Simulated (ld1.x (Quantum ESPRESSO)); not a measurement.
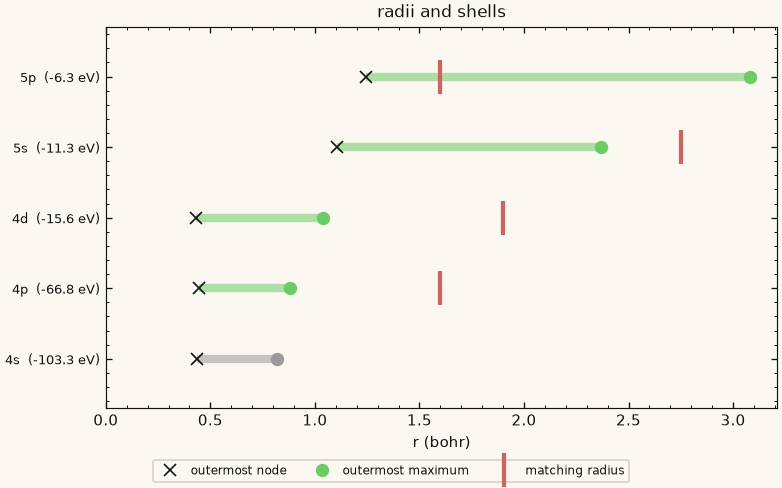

**Figure 1.** Outer shells of the all-electron reference atom: each bar runs from the outermost node (or the nucleus) to the outermost maximum of u(r); the tick is the radius chosen for the pseudo-wave. Shells without a tick have no pseudo-wave of their own. Levels, nodes and maxima are from ld1.x, scalar-relativistic.

- Radii against the shells: 4p: 1.60 bohr, outside the maximum; 4d: 1.90 bohr, outside the maximum; 5s: 2.75 bohr, outside the maximum; 5p: 1.60 bohr, between node and maximum. In the spherical-Bessel test 4p1/2 stands at −6.042 Ry at the top cutoff of 400 Ry against −5.166 Ry all-electron; 4p3/2 stands at −5.589 Ry at the top cutoff of 400 Ry against −4.793 Ry all-electron. No cutoff can be given, and the search for ghost states has no verdict.

# Pseudopotential generation for Ag (part 1 of 2)

Silver (Ag, Z = 47), core [Ar] 3d10 4s2, reference valence 4p6 4d10 5s0 5p0 (an ion of charge +1), valence charge 17. Computed at this level: ultrasoft potential, PBE, fully relativistic, made with ld1.x (Quantum ESPRESSO) 7.5.

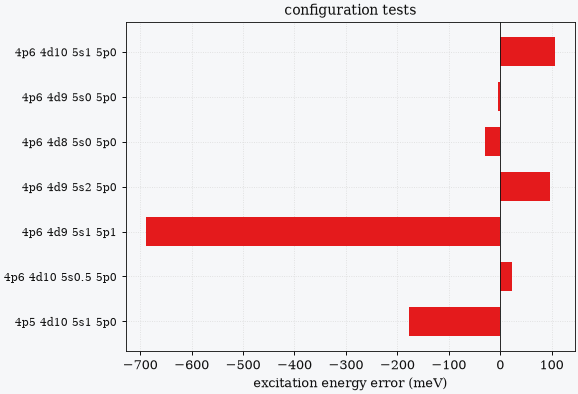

**Figure 2.** Errors, all-electron minus pseudo, of the energies of valence configurations relative to the unpolarised reference 4p6 4d10 5s0 5p0.

- Worst configuration: 4p6 4d9 5s1 5p1 (neutral): the error is -689 meV on an all-electron energy of +0.81 eV relative to the reference, or 85 %.
- Configurations within 10 meV and within 50 meV: 1 and 3 of 7.
- Errors in meV: 4p6 4d10 5s1 5p0: +106; 4p6 4d9 5s0 5p0: -5.0; 4p6 4d8 5s0 5p0: -30; 4p6 4d9 5s2 5p0: +96; 4p6 4d9 5s1 5p1: -689; 4p6 4d10 5s0.5 5p0: +23; 4p5 4d10 5s1 5p0: -177.

These pictures come from the run below.

### The input
```
 &input
   title='Ag', zed=47., rel=2, dft='PBE', iswitch=3,
   config='[Kr] 4d10 5s0 5p0', rel_dist='average',
   nld=5, rlderiv=3.00, eminld=-7.0, emaxld=5.0, deld=0.02
 /
 &inputp
   pseudotype=3, tm=.true., lloc=-2, rcloc=1.50,
   nlcc=.true., rcore=0.90,
   file_pseudopw='Ag.UPF', file_wfcaegen='ae.wfc', file_wfcncgen='nc.wfc', file_beta='beta', file_chi='chi', file_wfcusgen='us.wfc'
 /
6
5S  1  0   0.00   0.00  2.60  2.75  0.0
5S  1  0   0.00   0.70  2.60  2.75  0.0
4P  2  1   6.00   0.00  1.35  1.60  0.0
5P  3  1   0.00   0.00  1.35  1.60  0.0
4D  3  2  10.00   0.00  1.80  1.90  0.0
4D  3  2   0.00  -0.68  1.80  1.90  0.0
 &test
   configts(1)='4p6 4d10 5s0 5p0'
 /
```

### Input of the test run
```
 &input
   title='Ag', zed=47., rel=2, dft='PBE', iswitch=2,
   config='[Kr] 4d10 5s0 5p0', rel_dist='average'
 /
 &test
   file_pseudo='Ag.UPF', nconf=8,
   configts(1)='4p6 4d10 5s0 5p0',
   configts(2)='4p6 4d10 5s1 5p0',
   configts(3)='4p6 4d9 5s0 5p0',
   configts(4)='4p6 4d8 5s0 5p0',
   configts(5)='4p6 4d9 5s2 5p0',
   configts(6)='4p6 4d9 5s1 5p1',
   configts(7)='4p6 4d10 5s0.5 5p0',
   configts(8)='4p5 4d10 5s1 5p0'
 /
```

Launched with:
```bash
ld1.x < Ag.in > Ag.out
```

### The program's output
```
     Program LD1 v.7.5
     --------------------------- All-electron run ----------------------------

     Ag
     dirac relativistic calculation

     atomic number is 47.00
     dft =PBE   lsd =0 sic =0 latt =0  beta=0.20 tr2=1.0E-14
     Exchange-correlation= PBE
                           (   1   4   3   4   0   0   0)
     mesh =1237 r(mesh) =  99.46963 a.u. xmin = -7.00 dx = 0.01250
     1 Ry =  13.60569312 eV, c = 137.03599908

     n l j   nl                  e(Ry)          e(Ha)          e(eV)
     Spin orbit split results
     1 0 0.5 1S 1( 2.00)     -1861.2626      -930.6313    -25323.7681
     2 0 0.5 2S 1( 2.00)      -274.4770      -137.2385     -3734.4502
     2 1 0.5 2P 1( 2.00)      -255.1038      -127.5519     -3470.8633
     2 1 1.5 2P 1( 4.00)      -242.2172      -121.1086     -3295.5325
     3 0 0.5 3S 1( 2.00)       -50.8095       -25.4047      -691.2984
     3 1 0.5 3P 1( 2.00)       -43.1043       -21.5521      -586.4633
     3 1 1.5 3P 1( 4.00)       -40.8301       -20.4151      -555.5223
     4 0 0.5 4S 1( 2.00)        -7.5863        -3.7931      -103.2168
     4 1 0.5 4P 1( 2.00)        -5.1663        -2.5831       -70.2909
     4 1 1.5 4P 1( 4.00)        -4.7934        -2.3967       -65.2175
     3 2 1.5 3D 1( 4.00)       -27.1935       -13.5968      -369.9870
     3 2 2.5 3D 1( 6.00)       -26.7356       -13.3678      -363.7568
     4 2 1.5 4D 1( 4.00)        -1.1746        -0.5873       -15.9807
     4 2 2.5 4D 1( 6.00)        -1.1329        -0.5665       -15.4144
     5 0 0.5 5S 1( 0.00)        -0.8295        -0.4148       -11.2862
     5 1 0.5 5P 1( 0.00)        -0.4760        -0.2380        -6.4769
     5 1 1.5 5P 1( 0.00)        -0.4569        -0.2284        -6.2163
     Averaged results
     1 0     1S 1( 2.00)     -1861.2626      -930.6313    -25323.7681
     2 0     2S 1( 2.00)      -274.4770      -137.2385     -3734.4502
     2 1     2P 1( 6.00)      -246.5127      -123.2563     -3353.9761
     3 0     3S 1( 2.00)       -50.8095       -25.4047      -691.2984
     3 1     3P 1( 6.00)       -41.5882       -20.7941      -565.8360
     4 0     4S 1( 2.00)        -7.5863        -3.7931      -103.2168
     4 1     4P 1( 6.00)        -4.9177        -2.4588       -66.9086
     3 2     3D 1(10.00)       -26.9188       -13.4594      -366.2488
     4 2     4D 1(10.00)        -1.1496        -0.5748       -15.6409
     5 0     5S 1( 0.00)        -0.8295        -0.4148       -11.2862
     5 1     5P 1( 0.00)        -0.4633        -0.2316        -6.3032

     final scf error:  6.1E-15 reached in  29 iterations

     Etot =  -10633.917417 Ry,   -5316.958708 Ha, -144681.817070 eV

     Ekin =   11128.928283 Ry,    5564.464142 Ha,  151416.783012 eV
     Encl =  -25762.018023 Ry,  -12881.009011 Ha, -350510.111444 eV
     Eh   =    4297.725546 Ry,    2148.862773 Ha,   58473.534907 eV
     Exc  =    -298.553224 Ry,    -149.276612 Ha,   -4062.023546 eV

     normalization and overlap integrals

     s(1S/1S) =  1.000000  <r> =   0.0311  <r2> =    0.0013  r(max) =   0.0202
     s(2S/2S) =  1.000000  <r> =   0.1345  <r2> =    0.0214  r(max) =   0.1136
     s(2P/2P) =  1.000000  <r> =   0.1141  <r2> =    0.0160  r(max) =   0.0885
     s(2P/2P) =  1.000000  <r> =   0.1192  <r2> =    0.0173  r(max) =   0.0930
     s(3S/3S) =  1.000000  <r> =   0.3683  <r2> =    0.1553  r(max) =   0.3328
     s(3P/3P) =  1.000000  <r> =   0.3600  <r2> =    0.1508  r(max) =   0.3206
     s(3P/3P) =  1.000000  <r> =   0.3709  <r2> =    0.1598  r(max) =   0.3287
     s(4S/4S) =  1.000000  <r> =   0.9127  <r2> =    0.9446  r(max) =   0.8186
     s(4P/4P) =  1.000000  <r> =   0.9803  <r2> =    1.1024  r(max) =   0.8606
     s(4P/4P) =  1.000000  <r> =   1.0120  <r2> =    1.1754  r(max) =   0.8824
     s(3D/3D) =  1.000000  <r> =   0.3437  <r2> =    0.1409  r(max) =   0.2725
     s(3D/3D) =  1.000000  <r> =   0.3472  <r2> =    0.1436  r(max) =   0.2759
     s(4D/4D) =  1.000000  <r> =   1.3744  <r2> =    2.3136  r(max) =   1.0252
     s(4D/4D) =  1.000000  <r> =   1.3965  <r2> =    2.3924  r(max) =   1.0381
     s(5S/5S) =  1.000000  <r> =   2.8281  <r2> =    9.1188  r(max) =   2.3687
     s(5P/5P) =  1.000000  <r> =   3.6313  <r2> =   15.1493  r(max) =   3.0037
     s(5P/5P) =  1.000000  <r> =   3.7451  <r2> =   16.0921  r(max) =   3.1185

     ------------------------ End of All-electron run ------------------------

     --------------------- Generating US pseudopotential ---------------------

      Generating local potential from pseudized AE potential:
      Matching radius rcloc =   1.5000
      Enforcing V''(0)=0 (lloc=-2)

      Local pseudo, rcloc= 1.492 Estimated cut-off energy=    14.61 Ry

      Computing core charge for nlcc:

       r > 0.90 : true rho core
       r < 0.90 : rho core = a sin(br)/r    a=   6.30  b=   2.76

      Integrated core pseudo-charge :   3.16

     Fully relativistic calculation: |psi|^2

     Wfc 5S LC norm =  0.99995289 SC norm =  0.00004507 missing  0.00000203

     Wfc 4P LC norm =  0.99961793 SC norm =  0.00038207 missing  0.00000000

     Wfc 4P LC norm =  0.99963806 SC norm =  0.00036194 missing  0.00000001

     Wfc 5P LC norm =  0.99997291 SC norm =  0.00002689 missing  0.00000020

     Wfc 5P LC norm =  0.99997450 SC norm =  0.00002164 missing  0.00000386

     Wfc 4D LC norm =  0.99978898 SC norm =  0.00021100 missing  0.00000003

     Wfc 4D LC norm =  0.99979460 SC norm =  0.00020491 missing  0.00000049

      Wfc   5S  rcut= 2.585  Using Troullier-Martins method
      Wfc-us  5S rcutus= 2.718  Estimated cut-off energy=     6.29 Ry

      Wfc   5S  rcut= 2.585  Using Troullier-Martins method
      Wfc-us  5S rcutus= 2.718  Estimated cut-off energy=    10.27 Ry

      Wfc   4P  rcut= 1.350  Using Troullier-Martins method
      Wfc-us  4P rcutus= 1.608  Estimated cut-off energy=    33.19 Ry

      Wfc   4P  rcut= 1.350  Using Troullier-Martins method
      Wfc-us  4P rcutus= 1.608  Estimated cut-off energy=    32.98 Ry

      Wfc   5P  rcut= 1.350  Using Troullier-Martins method
      Wfc-us  5P rcutus= 1.608  Estimated cut-off energy=    61.69 Ry

      Wfc   5P  rcut= 1.350  Using Troullier-Martins method
      Wfc-us  5P rcutus= 1.608  Estimated cut-off energy=    60.92 Ry

      Wfc   4D  rcut= 1.822  Using Troullier-Martins method
      Wfc-us  4D rcutus= 1.915  Estimated cut-off energy=    32.06 Ry

      Wfc   4D  rcut= 1.822  Using Troullier-Martins method
      Wfc-us  4D rcutus= 1.915  Estimated cut-off energy=    32.00 Ry

      Wfc   4D  rcut= 1.822  Using Troullier-Martins method
      Wfc-us  4D rcutus= 1.915  Estimated cut-off energy=    36.73 Ry

      Wfc   4D  rcut= 1.822  Using Troullier-Martins method
      Wfc-us  4D rcutus= 1.915  Estimated cut-off energy=    35.91 Ry

     ------------------- End of pseudopotential generation -------------------

     --------------------------- All-electron run ----------------------------

     Ag
     dirac relativistic calculation

     atomic number is 47.00
     dft =PBE   lsd =0 sic =0 latt =0  beta=0.20 tr2=1.0E-14
     Exchange-correlation= PBE
                           (   1   4   3   4   0   0   0)
     mesh =1237 r(mesh) =  99.46963 a.u. xmin = -7.00 dx = 0.01250
     1 Ry =  13.60569312 eV, c = 137.03599908

     n l j   nl                  e(Ry)          e(Ha)          e(eV)
     Spin orbit split results
     1 0 0.5 1S 1( 2.00)     -1861.2626      -930.6313    -25323.7681
     2 0 0.5 2S 1( 2.00)      -274.4770      -137.2385     -3734.4502
     2 1 0.5 2P 1( 2.00)      -255.1038      -127.5519     -3470.8633
     2 1 1.5 2P 1( 4.00)      -242.2172      -121.1086     -3295.5325
     3 0 0.5 3S 1( 2.00)       -50.8095       -25.4047      -691.2984
     3 1 0.5 3P 1( 2.00)       -43.1043       -21.5521      -586.4633
     3 1 1.5 3P 1( 4.00)       -40.8301       -20.4151      -555.5223
     4 0 0.5 4S 1( 2.00)        -7.5863        -3.7931      -103.2168
     4 1 0.5 4P 1( 2.00)        -5.1663        -2.5831       -70.2909
     4 1 1.5 4P 1( 4.00)        -4.7934        -2.3967       -65.2175
     3 2 1.5 3D 1( 4.00)       -27.1935       -13.5968      -369.9870
     3 2 2.5 3D 1( 6.00)       -26.7356       -13.3678      -363.7568
     4 2 1.5 4D 1( 4.00)        -1.1746        -0.5873       -15.9807
     4 2 2.5 4D 1( 6.00)        -1.1329        -0.5665       -15.4144
     5 0 0.5 5S 1( 0.00)        -0.8295        -0.4148       -11.2862
     5 1 0.5 5P 1( 0.00)        -0.4760        -0.2380        -6.4769
     5 1 1.5 5P 1( 0.00)        -0.4569        -0.2284        -6.2163
     Averaged results
     1 0     1S 1( 2.00)     -1861.2626      -930.6313    -25323.7681
     2 0     2S 1( 2.00)      -274.4770      -137.2385     -3734.4502
     2 1     2P 1( 6.00)      -246.5127      -123.2563     -3353.9761
     3 0     3S 1( 2.00)       -50.8095       -25.4047      -691.2984
     3 1     3P 1( 6.00)       -41.5882       -20.7941      -565.8360
     4 0     4S 1( 2.00)        -7.5863        -3.7931      -103.2168
     4 1     4P 1( 6.00)        -4.9177        -2.4588       -66.9086
     3 2     3D 1(10.00)       -26.9188       -13.4594      -366.2488
     4 2     4D 1(10.00)        -1.1496        -0.5748       -15.6409
     5 0     5S 1( 0.00)        -0.8295        -0.4148       -11.2862
     5 1     5P 1( 0.00)        -0.4633        -0.2316        -6.3032

     final scf error:  6.1E-15 reached in  29 iterations

     Etot =  -10633.917417 Ry,   -5316.958708 Ha, -144681.817070 eV

     Ekin =   11128.928283 Ry,    5564.464142 Ha,  151416.783012 eV
     Encl =  -25762.018023 Ry,  -12881.009011 Ha, -350510.111444 eV
     Eh   =    4297.725546 Ry,    2148.862773 Ha,   58473.534907 eV
     Exc  =    -298.553224 Ry,    -149.276612 Ha,   -4062.023546 eV

     normalization and overlap integrals

     s(1S/1S) =  1.000000  <r> =   0.0311  <r2> =    0.0013  r(max) =   0.0202
     s(2S/2S) =  1.000000  <r> =   0.1345  <r2> =    0.0214  r(max) =   0.1136
     s(2P/2P) =  1.000000  <r> =   0.1141  <r2> =    0.0160  r(max) =   0.0885
     s(2P/2P) =  1.000000  <r> =   0.1192  <r2> =    0.0173  r(max) =   0.0930
     s(3S/3S) =  1.000000  <r> =   0.3683  <r2> =    0.1553  r(max) =   0.3328
     s(3P/3P) =  1.000000  <r> =   0.3600  <r2> =    0.1508  r(max) =   0.3206
     s(3P/3P) =  1.000000  <r> =   0.3709  <r2> =    0.1598  r(max) =   0.3287
     s(4S/4S) =  1.000000  <r> =   0.9127  <r2> =    0.9446  r(max) =   0.8186
     s(4P/4P) =  1.000000  <r> =   0.9803  <r2> =    1.1024  r(max) =   0.8606
     s(4P/4P) =  1.000000  <r> =   1.0120  <r2> =    1.1754  r(max) =   0.8824
     s(3D/3D) =  1.000000  <r> =   0.3437  <r2> =    0.1409  r(max) =   0.2725
     s(3D/3D) =  1.000000  <r> =   0.3472  <r2> =    0.1436  r(max) =   0.2759
     s(4D/4D) =  1.000000  <r> =   1.3744  <r2> =    2.3136  r(max) =   1.0252
     s(4D/4D) =  1.000000  <r> =   1.3965  <r2> =    2.3924  r(max) =   1.0381
     s(5S/5S) =  1.000000  <r> =   2.8281  <r2> =    9.1188  r(max) =   2.3687
     s(5P/5P) =  1.000000  <r> =   3.6313  <r2> =   15.1493  r(max) =   3.0037
     s(5P/5P) =  1.000000  <r> =   3.7451  <r2> =   16.0921  r(max) =   3.1185

     ------------------------ End of All-electron run ------------------------

     Computing logarithmic derivative in   2.98507
     Computing logarithmic derivative in   2.98507
     Computing the partial wave expansion
     R is outside the sphere for l=    0 j= 0.50
     R is outside the sphere for l=    0 j= 0.50
     R is outside the sphere for l=    1 j= 0.50
     R is outside the sphere for l=    1 j= 0.50
     R is outside the sphere for l=    1 j= 1.50
     R is outside the sphere for l=    1 j= 1.50
     R is outside the sphere for l=    2 j= 1.50
     R is outside the sphere for l=    2 j= 1.50
     R is outside the sphere for l=    2 j= 2.50
     R is outside the sphere for l=    2 j= 2.50

     ---------------------- Testing the pseudopotential ----------------------

     Ag
     dirac relativistic calculation

     atomic number is 47.00   valence charge is 17.00
     dft =PBE   lsd =0 sic =0 latt =0  beta=0.20 tr2=1.0E-14
     mesh =1237 r(mesh) =  99.46963 xmin = -7.00 dx = 0.01250

     n l  j  nl             e AE (Ry)       e PS (Ry)    De AE-PS (Ry)
     2 1 0.5 4P   1( 2.00)       -5.16629       -5.16628       -0.00000
     2 1 1.5 4P   1( 4.00)       -4.79340       -4.79340       -0.00000
     3 2 1.5 4D   1( 4.00)       -1.17456       -1.17456       -0.00000
     3 2 2.5 4D   1( 6.00)       -1.13293       -1.13294        0.00000
     1 0 0.5 5S   1( 0.00)       -0.82952       -0.82952        0.00000
     3 1 0.5 5P   1( 0.00)       -0.47604       -0.39591       -0.08013  !
     3 1 1.5 5P   1( 0.00)       -0.45689       -0.39659       -0.06030  !

     eps = 4.4E-17  iter =  4

     Etot =  -10633.917417 Ry,   -5316.958708 Ha, -144681.817070 eV
     Etotps =  -226.731035 Ry,    -113.365517 Ha,   -3084.832878 eV

     Ekin =      60.162371 Ry,      30.081185 Ha,     818.550753 eV
     Encl =    -445.075257 Ry,    -222.537628 Ha,   -6055.557361 eV
     Ehrt =     186.982716 Ry,      93.491358 Ha,    2544.029452 eV
     Ecxc =     -30.432016 Ry,     -15.216008 Ha,    -414.048673 eV
     (Ecc =      -4.205087 Ry,      -2.102543 Ha,     -57.213118 eV)
     Epseu=       1.631152 Ry,       0.815576 Ha,      22.192951 eV

     ---------------------- End of pseudopotential test ----------------------
```

### Output of the test run (extracts)
```
     ---------------------- Testing the pseudopotential ----------------------

     Ag
     dirac relativistic calculation

     atomic number is 47.00   valence charge is 17.00
     dft =PBE   lsd =0 sic =0 latt =0  beta=0.20 tr2=1.0E-14
     mesh =1237 r(mesh) =  99.46963 xmin = -7.00 dx = 0.01250

     n l  j  nl             e AE (Ry)       e PS (Ry)    De AE-PS (Ry)
     2 1 0.5 4P   1( 2.00)       -5.16629       -5.16628       -0.00000
     2 1 1.5 4P   1( 4.00)       -4.79340       -4.79340       -0.00000
     3 2 1.5 4D   1( 4.00)       -1.17456       -1.17456       -0.00000
     3 2 2.5 4D   1( 6.00)       -1.13293       -1.13294        0.00000
     1 0 0.5 5S   1( 0.00)       -0.82952       -0.82952        0.00000
     3 1 0.5 5P   1( 0.00)       -0.47604       -0.39591       -0.08013  !
     3 1 1.5 5P   1( 0.00)       -0.45689       -0.39659       -0.06030  !

     eps = 4.4E-17  iter =  4

     Etot =  -10633.917417 Ry,   -5316.958708 Ha, -144681.817070 eV
     Etotps =  -226.731035 Ry,    -113.365517 Ha,   -3084.832878 eV

     Ekin =      60.162371 Ry,      30.081185 Ha,     818.550753 eV
     Encl =    -445.075257 Ry,    -222.537628 Ha,   -6055.557361 eV
     Ehrt =     186.982716 Ry,      93.491358 Ha,    2544.029452 eV
     Ecxc =     -30.432016 Ry,     -15.216008 Ha,    -414.048673 eV
     (Ecc =      -4.205087 Ry,      -2.102543 Ha,     -57.213118 eV)
     Epseu=       1.631152 Ry,       0.815576 Ha,      22.192951 eV

     ---------------------- End of pseudopotential test ----------------------

     ---------------------- Testing the pseudopotential ----------------------

     Ag
     dirac relativistic calculation

     atomic number is 47.00   valence charge is 17.00
     dft =PBE   lsd =0 sic =0 latt =0  beta=0.20 tr2=1.0E-14
     mesh =1237 r(mesh) =  99.46963 xmin = -7.00 dx = 0.01250

     n l  j  nl             e AE (Ry)       e PS (Ry)    De AE-PS (Ry)
     2 1 0.5 4P   1( 2.00)       -4.56013       -4.56438        0.00425
     2 1 1.5 4P   1( 4.00)       -4.18645       -4.19212        0.00567  !
     3 2 1.5 4D   1( 4.00)       -0.57197       -0.58334        0.01137  !
     3 2 2.5 4D   1( 6.00)       -0.53105       -0.54258        0.01153  !
     1 0 0.5 5S   1( 1.00)       -0.32382       -0.33916        0.01534  !
     3 1 0.5 5P   1( 0.00)       -0.05984       -0.05984        0.00000
     3 1 1.5 5P   1( 0.00)       -0.05179       -0.03159       -0.02020  !

     eps = 7.4E-15  iter = 23

     Etot =  -10634.487715 Ry,   -5317.243857 Ha, -144689.576367 eV
     Etotps =  -227.309115 Ry,    -113.654557 Ha,   -3092.698056 eV
     dEtot_ae =      -0.570298 Ry
     dEtot_ps =      -0.578080 Ry,   Delta E=       0.007782 Ry

     Ekin =      59.996018 Ry,      29.998009 Ha,     816.287407 eV
     Encl =    -455.202373 Ry,    -227.601187 Ha,   -6193.343800 eV
     Ehrt =     196.821871 Ry,      98.410935 Ha,    2677.897974 eV
     Ecxc =     -30.745968 Ry,     -15.372984 Ha,    -418.320204 eV
     (Ecc =      -4.205087 Ry,      -2.102543 Ha,     -57.213118 eV)
     Epseu=       1.821338 Ry,       0.910669 Ha,      24.780567 eV

     ---------------------- End of pseudopotential test ----------------------
```

(Continued in part 2.) Outcome of the run: generated; the Bessel test doesn't meet the 4p1/2 level.

Timing: the calculation behind this took 2.8 s on one thread (processor not recorded).
